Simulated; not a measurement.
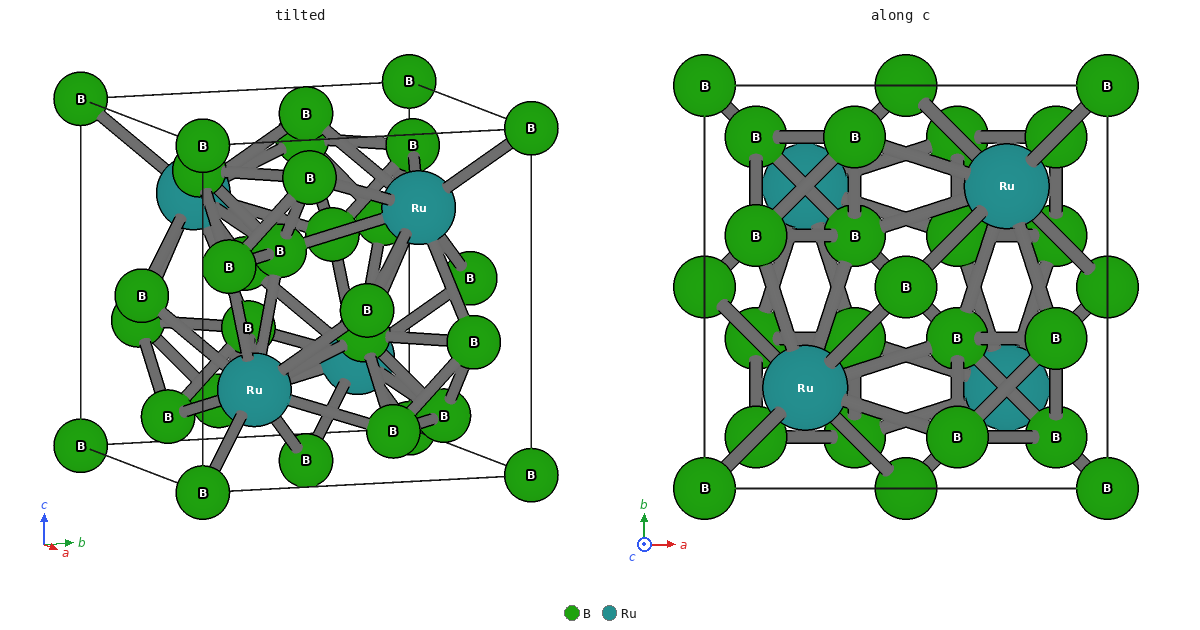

Ball-and-stick drawing of the structure, looking slightly off an axis and along the c axis. The frame is the conventional unit cell; atoms at its boundary are shown with their periodic copies. Cell: a = 5.60 Å, b = 5.60 Å, c = 5.60 Å, α = 90.00°, β = 90.00°, γ = 90.00°.

Origin of the cell: a random cell made by a generator, so it need not be a real form of the compound. Earlier steps of the study may have refined or changed the cell and positions. The program was used for an electronic-structure calculation on it.

### State composition, symmetry and coordination.

Formula: B5Ru. Space group F-43m (No. 216), lattice face-centred cubic. The cell comprises 4 formula units: 20 B, 4 Ru. Taking every contact within bonding distance, one finds B 4 to 6 (mean 5.6) and Ru 16.

Theory: DFT PBE, scalar-relativistic, plane waves, PAW. Numerical settings: cutoff 420 eV, k-points about 0.16 Å⁻¹ apart, Gaussian smearing of 0.1 eV, no spin polarisation.

### Is the electronic structure metallic or gapped?

A metal: bands cross the Fermi level.

### List the Bader charges.

B -0.03 to +0.06 e; Ru +0.05 e.

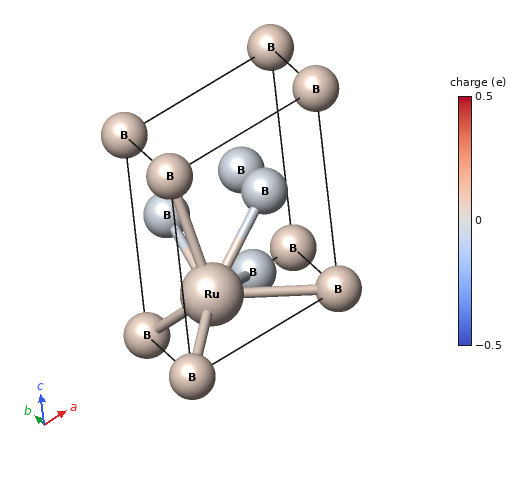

The atoms coloured by those charges. The run's cell of 6 atoms is drawn, so axes and origin can differ from the first picture.

### Is this an equilibrium geometry for the method given?

Yes. All forces vanish to within 0.01 eV/Å. The pressure is 0.0 GPa, close to zero.

Timing: the PBE single point behind this (6 atoms in its input) needed 91 s on one thread of Intel Xeon at 2.7 GHz, with a peak memory of 0.42 GiB. Command: `dft run input.yaml --threads 1 --pin off --max-ram 2560MiB --backend cpu --events-out ev --progress --plain --runs-dir out`. The host was shared, and the program was a development build.
